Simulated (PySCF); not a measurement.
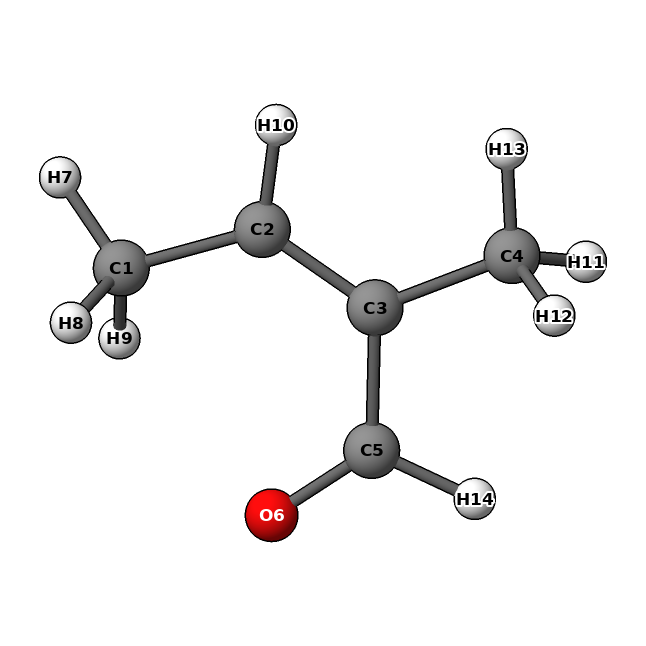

The questions are on ESP-fitted charges. The geometry was computed by an optimisation with PBE0-D3(BJ)/def2-SVP. No frequency run is at hand to confirm it as a minimum. Level of theory: PBE0/pcSseg-1 in cyclohexane (IEF-PCM) (PySCF 2.14.0).

### Which atom carries the highest charge (most positive or least negative)?

C5 (0.47 e).

### And the lowest?

C4 (−0.66 e).

List the ESP-fitted charges.

| atom | value (e) |
| --- | --- |
| C1 | −0.55 |
| C2 | 0.05 |
| C3 | −0.04 |
| C4 | −0.66 |
| C5 | 0.47 |
| O6 | −0.50 |
| H7 | 0.15 |
| H8 | 0.18 |
| H9 | 0.19 |
| H10 | 0.12 |
| H11 | 0.19 |
| H12 | 0.19 |
| H13 | 0.19 |
| H14 | 0.01 |

The PBE0/pcSseg-1 NMR shielding run behind this (14 atoms in its input) needed 20 s of wall time on one thread (processor not recorded).
